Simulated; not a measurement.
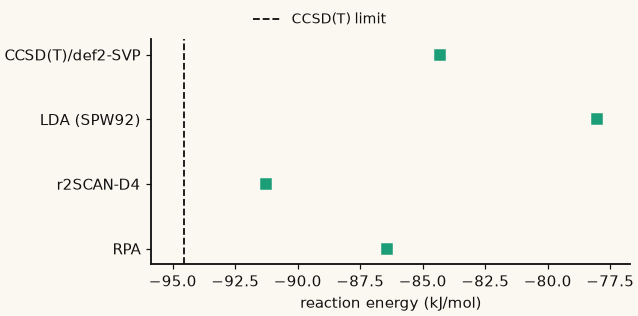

Electronic reaction energy of AlSiH₃ClF ([F][AlH][SiH2]Cl) + HBr (Br) → SiH₂BrCl (Cl[SiH2]Br) + AlH₂F ([F][AlH2]) (SMILES in brackets) at several levels (functionals in def2-TZVPP unless a basis is named), isolated molecules at PBE0-D4 triple-zeta geometries, minima by their frequencies, no zero-point or thermal terms. The line is frozen-core CCSD(T) at the basis limit (MP2 extrapolated from triple and quadruple zeta, plus CCSD(T) less MP2 in a smaller set). RPA holds a correlation term that converges slowly with the basis, so part of the distance to the limit is basis error. The distance of CCSD(T)/def2-SVP to the limit includes basis error. The limit lies 5.2 kJ/mol from CCSD(T)/def2-TZVPP, so the line itself is uncertain by a part of that.

> Which level comes closest to the line (CCSD(T) limit), and which misses most?

Closest r2SCAN-D4 (−91.3 kJ/mol), against −94.5 kJ/mol; farthest LDA (SPW92) (−78.0 kJ/mol).

> What do zero-point energy and temperature add?

Zero-point change 3.2 kJ/mol; at 298.15 K and 1 bar the CCSD(T) limit plus thermal terms gives an enthalpy of reaction of −95.0 and a free energy of −92.6 kJ/mol (harmonic PBE0-D4 modes, ideal gas).

Note: no scalar relativity up to krypton; outer-core shells are correlated without core-valence functions, which makes the correlated values less sure; one conformer of each flexible molecule.
